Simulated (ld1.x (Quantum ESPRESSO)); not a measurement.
**An RRKJ potential for As, from input to tests**

Aim: build the potential from the settings below, then test how well it stands in for the atom: other configurations, scattering, ghost states and the plane-wave cutoff that it needs.

The numbers are computed with ld1.x (Quantum ESPRESSO) 7.5 (PBE, scalar-relativistic, spin-unpolarised reference atom).

**1. Settings**

Typed settings, in words:

* element: arsenic (As, Z = 33)
* type: norm-conserving RRKJ (Kleinman–Bylander form)
* frozen core: [Ar]
* valence charge: 15
* reference configuration: 3d10 4s2 4p2 (charge +1)
* partial waves: 4s (bound): rc 1.70 bohr; 4p (bound): rc 1.90 bohr; 3d (bound): rc 1.00 bohr
* local potential: all-electron potential smoothed inside 0.95 bohr (lloc = -1)
* core correction: Bessel-smoothed model core, default radius (core density twice the valence density)

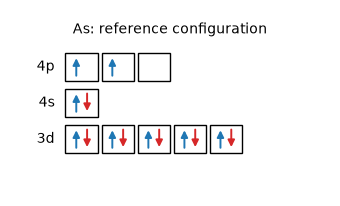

The outer shells as boxes. The arrows follow Hund's rule for the drawing; the calculation itself is spin-unpolarised.

An earlier all-electron run gives the scale for the radii.

All-electron outer shells of the reference configuration (PBE, scalar-relativistic, ld1.x):

| shell | level (eV) | outermost node (bohr) | outermost maximum (bohr) |
| --- | --- | --- | --- |
| 3s | -200.08 | 0.25 | 0.52 |
| 3p | -143.45 | 0.22 | 0.52 |
| 3d | -50.40 | – | 0.47 |
| 4s | -23.36 | 0.73 | 1.59 |
| 4p | -13.34 | 0.78 | 1.90 |

**2. Generating the potential**

As.in

```
 &input
   title='As', zed=33., rel=1, dft='PBE', iswitch=3,
   config='[Ar] 3d10 4s2 4p2',
   nld=3, rlderiv=2.05, eminld=-6.0, emaxld=5.0, deld=0.02
 /
 &inputp
   pseudotype=2, tm=.false., rho0=0.02, lloc=-1, rcloc=0.95,
   nlcc=.true., new_core_ps=.true.,
   file_pseudopw='As.UPF', file_wfcaegen='ae.wfc', file_wfcncgen='nc.wfc', file_beta='beta', file_chi='chi'
 /
3
4S  1  0   2.00   0.00  1.70  1.70  0.0
4P  2  1   2.00   0.00  1.90  1.90  0.0
3D  3  2  10.00   0.00  1.00  1.00  0.0
 &test
   configts(1)='3d10 4s2 4p2'
 /
```

Started as:

```console
ld1.x < As.in > As.out
```

Output in As.out (without the banner and most projector matrices):

```text
     Program LD1 v.7.5
     --------------------------- All-electron run ----------------------------

     As
     scalar relativistic calculation

     atomic number is 33.00
     dft =PBE   lsd =0 sic =0 latt =0  beta=0.20 tr2=1.0E-14
     Exchange-correlation= PBE
                           (   1   4   3   4   0   0   0)
     mesh =1209 r(mesh) =  99.83237 a.u. xmin = -7.00 dx = 0.01250
     1 Ry =  13.60569312 eV, c = 137.03599908

     n l     nl                  e(Ry)          e(Ha)          e(eV)
     1 0     1S 1( 2.00)      -862.0959      -431.0479    -11729.4121
     2 0     2S 1( 2.00)      -109.9955       -54.9977     -1496.5648
     2 1     2P 1( 6.00)       -96.5381       -48.2690     -1313.4676
     3 0     3S 1( 2.00)       -14.7055        -7.3527      -200.0783
     3 1     3P 1( 6.00)       -10.5433        -5.2717      -143.4494
     3 2     3D 1(10.00)        -3.7043        -1.8521       -50.3991
     4 0     4S 1( 2.00)        -1.7166        -0.8583       -23.3551
     4 1     4P 1( 2.00)        -0.9804        -0.4902       -13.3395

     final scf error:  8.2E-15 reached in  36 iterations

     Etot =   -4520.944389 Ry,   -2260.472195 Ha,  -61510.581986 eV

     Ekin =    4608.048534 Ry,    2304.024267 Ha,   62695.694245 eV
     Encl =  -10874.869791 Ry,   -5437.434895 Ha, -147960.141122 eV
     Eh   =    1912.576711 Ry,     956.288355 Ha,   26021.931798 eV
     Exc  =    -166.699843 Ry,     -83.349921 Ha,   -2268.066907 eV

     normalization and overlap integrals

     s(1S/1S) =  1.000000  <r> =   0.0455  <r2> =    0.0028  r(max) =   0.0296
     s(2S/2S) =  1.000000  <r> =   0.2028  <r2> =    0.0485  r(max) =   0.1701
     s(2P/2P) =  1.000000  <r> =   0.1772  <r2> =    0.0385  r(max) =   0.1358
     s(3S/3S) =  1.000000  <r> =   0.5982  <r2> =    0.4125  r(max) =   0.5239
     s(3P/3P) =  1.000000  <r> =   0.6171  <r2> =    0.4475  r(max) =   0.5239
     s(3D/3D) =  1.000000  <r> =   0.6773  <r2> =    0.5797  r(max) =   0.4740
     s(4S/4S) =  1.000000  <r> =   1.8749  <r2> =    4.0210  r(max) =   1.5936
     s(4P/4P) =  1.000000  <r> =   2.3132  <r2> =    6.2065  r(max) =   1.8984

     ------------------------ End of All-electron run ------------------------

     --------------------- Generating NC pseudopotential ---------------------

      Generating local potential from pseudized AE potential:
      Matching radius rcloc =   0.9500

      Local pseudo, rcloc= 0.955 Estimated cut-off energy=    26.63 Ry

      Computing core charge for nlcc:

       r > 0.28 : true rho core
      Core charge pseudized with two Bessel functions
      Integrated core pseudo-charge :  15.13

      Wfc   4S  rcut= 1.696  Estimated cut-off energy=       15.78 Ry
      Using 4 Bessel functions for this wfc, rho(0) = 0.020
      This function has    0 nodes for 0 < r <    1.696

      Wfc   4P  rcut= 1.922  Estimated cut-off energy=       47.02 Ry
      This function has    0 nodes for 0 < r <    1.922

      Wfc   3D  rcut= 1.003  Estimated cut-off energy=      234.12 Ry
      This function has    0 nodes for 0 < r <    1.003

     ------------------- End of pseudopotential generation -------------------

     [... the all-electron block is printed once more ...]


     Computing logarithmic derivative in   2.05909
     Computing logarithmic derivative in   2.05909
     Computing the partial wave expansion
     R is outside the sphere for l=    0 j= 0.00
     R is outside the sphere for l=    1 j= 0.00
     R is outside the sphere for l=    2 j= 0.00

     ---------------------- Testing the pseudopotential ----------------------

     As
     scalar relativistic calculation

     atomic number is 33.00   valence charge is 15.00
     dft =PBE   lsd =0 sic =0 latt =0  beta=0.20 tr2=1.0E-14
     mesh =1209 r(mesh) =  99.83237 xmin = -7.00 dx = 0.01250

     n l     nl             e AE (Ry)        e PS (Ry)    De AE-PS (Ry)
     3 2     3D   1(10.00)       -3.70427       -3.70428        0.00002
     1 0     4S   1( 2.00)       -1.71657       -1.71657        0.00001
     2 1     4P   1( 2.00)       -0.98044       -0.98044        0.00000

     eps = 4.4E-15  iter =  4

     Etot =   -4520.944389 Ry,   -2260.472195 Ha,  -61510.581986 eV
     Etotps =  -288.281028 Ry,    -144.140514 Ha,   -3922.263197 eV

     Ekin =     258.596072 Ry,     129.298036 Ha,    3518.378798 eV
     Encl =    -522.731594 Ry,    -261.365797 Ha,   -7112.125647 eV
     Ehrt =     179.172467 Ry,      89.586234 Ha,    2437.765609 eV
     Ecxc =    -105.173274 Ry,     -52.586637 Ha,   -1430.955286 eV
     (Ecc =     -70.775752 Ry,     -35.387876 Ha,    -962.953159 eV)
     Epseu=     -98.144700 Ry,     -49.072350 Ha,   -1335.326670 eV

     ---------------------- End of pseudopotential test ----------------------
```

Wall time 2.1 s (1 thread of Neoverse-N1, shared host). (Generation and the later configuration tests together.)

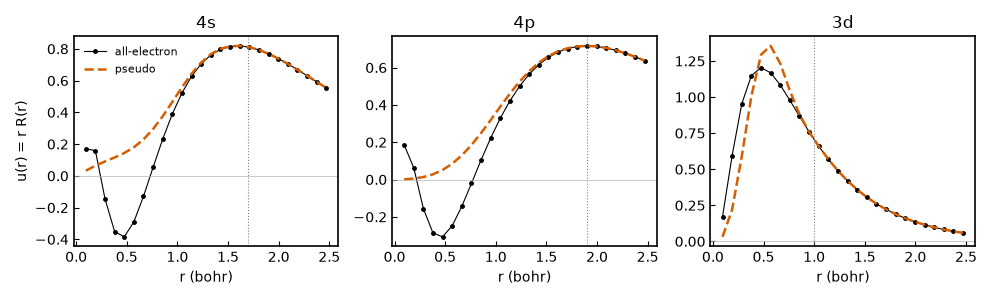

Bound waves of the atom and their pseudo partners (4s, 4p, 3d), with the matching radii dotted. The curves join 26 sampled radii, too few to resolve the innermost nodes.

**3. Transferability test**

As.test.in

```
 &input
   title='As', zed=33., rel=1, dft='PBE', iswitch=2,
   config='[Ar] 3d10 4s2 4p2'
 /
 &test
   file_pseudo='As.UPF', nconf=8,
   configts(1)='3d10 4s2 4p2',
   configts(2)='3d10 4s2 4p3',
   configts(3)='3d10 4s2 4p1',
   configts(4)='3d10 4s2 4p0',
   configts(5)='3d9 4s2 4p3',
   configts(6)='3d10 4s1 4p3',
   configts(7)='3d10 4s2 4p2.5',
   configts(8)='3d10 4s0 4p5'
 /
```

Started as:

```console
ld1.x < As.test.in > As.test.out
```

As.test.out, the pseudopotential blocks:

```text
     ---------------------- Testing the pseudopotential ----------------------

     As
     scalar relativistic calculation

     atomic number is 33.00   valence charge is 15.00
     dft =PBE   lsd =0 sic =0 latt =0  beta=0.20 tr2=1.0E-14
     mesh =1209 r(mesh) =  99.83237 xmin = -7.00 dx = 0.01250

     n l     nl             e AE (Ry)        e PS (Ry)    De AE-PS (Ry)
     3 2     3D   1(10.00)       -3.70427       -3.70428        0.00002
     1 0     4S   1( 2.00)       -1.71657       -1.71657        0.00001
     2 1     4P   1( 2.00)       -0.98044       -0.98044        0.00000

     eps = 2.7E-15  iter = 22

     Etot =   -4520.944389 Ry,   -2260.472195 Ha,  -61510.581986 eV
     Etotps =  -288.281028 Ry,    -144.140514 Ha,   -3922.263207 eV

     Ekin =     258.596071 Ry,     129.298036 Ha,    3518.378788 eV
     Encl =    -522.731593 Ry,    -261.365797 Ha,   -7112.125641 eV
     Ehrt =     179.172467 Ry,      89.586234 Ha,    2437.765604 eV
     Ecxc =    -105.173274 Ry,     -52.586637 Ha,   -1430.955286 eV
     (Ecc =     -70.775752 Ry,     -35.387876 Ha,    -962.953159 eV)
     Epseu=     -98.144700 Ry,     -49.072350 Ha,   -1335.326671 eV

     ---------------------- End of pseudopotential test ----------------------

     ---------------------- Testing the pseudopotential ----------------------

     As
     [...]
     n l     nl             e AE (Ry)        e PS (Ry)    De AE-PS (Ry)
     3 2     3D   1(10.00)       -2.98741       -2.99438        0.00698  !
     1 0     4S   1( 2.00)       -1.06528       -1.06589        0.00061
     2 1     4P   1( 3.00)       -0.38182       -0.38214        0.00032

     eps = 9.3E-15  iter = 32

     Etot =   -4521.616832 Ry,   -2260.808416 Ha,  -61519.731037 eV
     Etotps =  -288.953763 Ry,    -144.476882 Ha,   -3931.416232 eV
     dEtot_ae =      -0.672443 Ry
     dEtot_ps =      -0.672735 Ry,   Delta E=       0.000292 Ry

     [...]
     ---------------------- End of pseudopotential test ----------------------

     ---------------------- Testing the pseudopotential ----------------------

     As
     [...]
     n l     nl             e AE (Ry)        e PS (Ry)    De AE-PS (Ry)
     3 2     3D   1(10.00)       -4.55237       -4.54104       -0.01134  !
     1 0     4S   1( 2.00)       -2.45831       -2.45739       -0.00091
     2 1     4P   1( 1.00)       -1.66610       -1.66565       -0.00045

     eps = 6.7E-16  iter = 16

     Etot =   -4519.627442 Ry,   -2259.813721 Ha,  -61492.664003 eV
     Etotps =  -286.964142 Ry,    -143.482071 Ha,   -3904.346057 eV
     dEtot_ae =       1.316947 Ry
     dEtot_ps =       1.316886 Ry,   Delta E=       0.000061 Ry

     [...]
     ---------------------- End of pseudopotential test ----------------------

     ---------------------- Testing the pseudopotential ----------------------

     As
     [...]
     n l     nl             e AE (Ry)        e PS (Ry)    De AE-PS (Ry)
     3 2     3D   1(10.00)       -5.50623       -5.48159       -0.02464  !
     1 0     4S   1( 2.00)       -3.26556       -3.26455       -0.00101
     2 1     4P   1( 0.00)       -2.41608       -2.41638        0.00030

     eps = 6.9E-15  iter = 12

     Etot =   -4517.591313 Ry,   -2258.795657 Ha,  -61464.961066 eV
     Etotps =  -284.927999 Ry,    -142.464000 Ha,   -3876.642917 eV
     dEtot_ae =       3.353076 Ry
     dEtot_ps =       3.353029 Ry,   Delta E=       0.000046 Ry

     [...]
     ---------------------- End of pseudopotential test ----------------------

     ---------------------- Testing the pseudopotential ----------------------

     As
     [...]
     n l     nl             e AE (Ry)        e PS (Ry)    De AE-PS (Ry)
     3 2     3D   1( 9.00)       -4.53032       -4.59727        0.06695  !
     1 0     4S   1( 2.00)       -1.92242       -1.91311       -0.00931  !
     2 1     4P   1( 3.00)       -1.11857       -1.10798       -0.01058  !

     eps = 3.7E-15  iter = 26

     Etot =   -4517.880920 Ry,   -2258.940460 Ha,  -61468.901362 eV
     Etotps =  -285.176881 Ry,    -142.588441 Ha,   -3880.029135 eV
     dEtot_ae =       3.063469 Ry
     dEtot_ps =       3.104147 Ry,   Delta E=      -0.040678 Ry

     [...]
     ---------------------- End of pseudopotential test ----------------------

     ---------------------- Testing the pseudopotential ----------------------

     As
     [...]
     n l     nl             e AE (Ry)        e PS (Ry)    De AE-PS (Ry)
     3 2     3D   1(10.00)       -3.82638       -3.82988        0.00350
     1 0     4S   1( 1.00)       -1.78309       -1.78323        0.00013
     2 1     4P   1( 3.00)       -1.03360       -1.03321       -0.00040

     eps = 4.7E-15  iter = 22

     Etot =   -4520.201533 Ry,   -2260.100767 Ha,  -61500.474919 eV
     Etotps =  -287.537858 Ry,    -143.768929 Ha,   -3912.151853 eV
     dEtot_ae =       0.742856 Ry
     dEtot_ps =       0.743171 Ry,   Delta E=      -0.000315 Ry

     [...]
     ---------------------- End of pseudopotential test ----------------------

     ---------------------- Testing the pseudopotential ----------------------

     As
     [...]
     n l     nl             e AE (Ry)        e PS (Ry)    De AE-PS (Ry)
     3 2     3D   1(10.00)       -3.32709       -3.33121        0.00411
     1 0     4S   1( 2.00)       -1.37738       -1.37776        0.00038
     2 1     4P   1( 2.50)       -0.66826       -0.66848        0.00022

     eps = 2.9E-16  iter = 28

     Etot =   -4521.355539 Ry,   -2260.677769 Ha,  -61516.175960 eV
     Etotps =  -288.692289 Ry,    -144.346145 Ha,   -3927.858698 eV
     dEtot_ae =      -0.411149 Ry
     dEtot_ps =      -0.411261 Ry,   Delta E=       0.000112 Ry

     [...]
     ---------------------- End of pseudopotential test ----------------------

     ---------------------- Testing the pseudopotential ----------------------

     As
     [...]
     n l     nl             e AE (Ry)        e PS (Ry)    De AE-PS (Ry)
     3 2     3D   1(10.00)       -3.22368       -3.23793        0.01426  !
     1 0     4S   1( 0.00)       -1.18898       -1.19019        0.00121
     2 1     4P   1( 5.00)       -0.47285       -0.47266       -0.00019

     eps = 7.7E-15  iter = 34

     Etot =   -4520.216237 Ry,   -2260.108119 Ha,  -61500.674977 eV
     Etotps =  -287.551353 Ry,    -143.775677 Ha,   -3912.335467 eV
     dEtot_ae =       0.728152 Ry
     dEtot_ps =       0.729675 Ry,   Delta E=      -0.001524 Ry

     [...]
     ---------------------- End of pseudopotential test ----------------------
```

The tests as a table, with energies relative to 3d10 4s2 4p2.

```tsv
valence configuration	charge	ΔE all-electron (eV)	error AE − PS (meV)
3d10 4s2 4p3	0	-9.149	+4.0
3d10 4s2 4p1	+2	17.918	+0.8
3d10 4s2 4p0	+3	45.621	+0.6
3d9 4s2 4p3	+1	41.681	-553
3d10 4s1 4p3	+1	10.107	-4.3
3d10 4s2 4p2.5	+0.5	-5.594	+1.5
3d10 4s0 4p5	0	9.907	-21
```

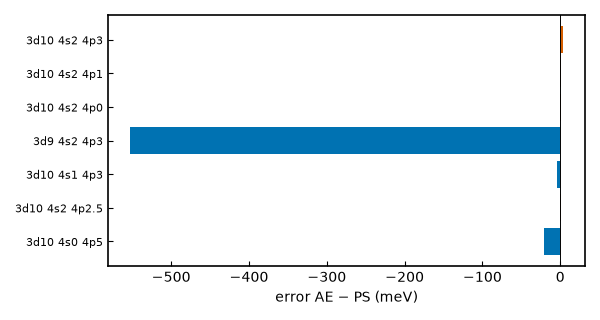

Error of the potential in each test configuration.

**4. Logarithmic derivatives**

Taken from the files of the generation run. The phase is arctan(r·u′/u) with u = r·R, unwrapped, with energies in Ry. A pole is an energy at which the radial function vanishes at the test radius. The pseudo phase is shifted by a multiple of π to meet the all-electron one at the reference energy. Levels narrower than the energy grid can be missing from the poles. The last column is the largest difference on the grid between −1 and +1 Ry.

| channel | radius (bohr) | reference (Ry) | poles AE | poles PS | window around the reference with phases within 0.05 rad (Ry) | largest difference near zero (rad) |
| --- | --- | --- | --- | --- | --- | --- |
| s | 2.06 | -1.72 | 0.46 | 0.44 | below 4.1 | 0.002 |
| p | 2.06 | -0.98 | 1.99 | 1.39, 3.34 | below 1.3 | 0.025 |
| d | 2.06 | -3.70 | -3.65, 4.62 | -3.65, 4.90 | below 0.6 | 0.067 |

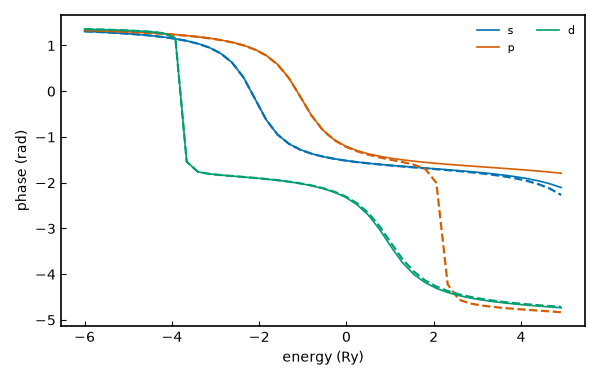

Phases by channel: all-electron solid, pseudo dashed.

**5. Plane-wave convergence, by spherical Bessel functions**

A separate test, outside the generator: the pseudo-atom's Hamiltonian at the reference potential is diagonalised in spherical Bessel functions j_l(qr) that vanish at 20 bohr, with q² up to the cutoff.

All-electron valence levels (Ry): 4s -1.7166, 4p -0.9804, 3d -3.7043. The lowest levels of each channel (Ry) by cutoff; the last column sums, over occupied levels, occupation times the distance from the level at 400 Ry. A positive value at high cutoff is not a bound level.

```
cutoff (Ry)     s #1     s #2     p #1     d #1     f #1  Σ f·Δε (mRy)
          8  -1.6370  -0.3656  -0.9641  -0.3080  -0.0528       34154.5
         25  -4.0178  -1.6686  -0.9783  -0.4596  -0.0528       32546.9
         50  -9.2332  -1.7154  -0.9804  -0.9310  -0.0528       27735.3
        100  -9.9593  -1.7166  -0.9805  -2.9848  -0.0528        7194.5
        180  -9.9786  -1.7166  -0.9805  -3.7029  -0.0528          14.1
        230  -9.9786  -1.7166  -0.9805  -3.7037  -0.0528           6.2
        300  -9.9786  -1.7166  -0.9805  -3.7042  -0.0528           0.9
        400  -9.9786  -1.7166  -0.9805  -3.7043  -0.0528           0.0
```

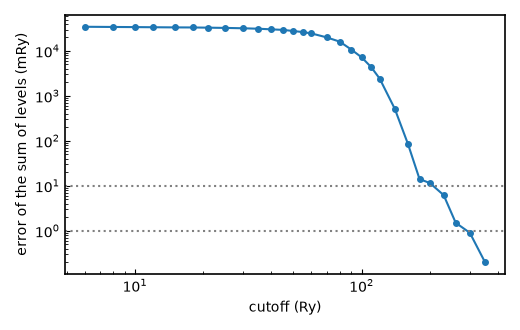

Occupation-weighted error of the valence levels against the cutoff; the dotted lines mark 10 and 1 mRy.

The sum stays within 10 mRy from 230 Ry and within 1 mRy from 300 Ry. The sum leaves out empty levels, which can need more. Ghost test: ghost state, bound below the all-electron valence or empty levels of the same l: s at -135.8 eV.

**6. Results**

| quantity | value |
| --- | --- |
| cutoffs for 10 and 1 mRy, occupied levels | 230 Ry and 300 Ry |
| bound ghosts | s at -135.77 eV |
| largest test error (AE − PS) | -553 meV, for 3d9 4s2 4p3 |
| largest phase difference near zero energy, channels read | 0.067 rad |

What this shows: It has a bound ghost (s), a state that the atom doesn't have, and that rules the file out. The worst unpolarised test, 3d9 4s2 4p3, is off by 553 meV on 41.7 eV; by total energies transferability rates as poor. By its cutoff, 230 Ry for the looser tolerance, it is very hard. The slowest occupied level is 3d: taken alone it needs 230 Ry to come within 1 mRy, against 55 Ry for 4s. Near zero energy the largest phase difference among the channels read is 0.07 rad, in the d channel. All of this concerns the isolated atom, not yet a solid.
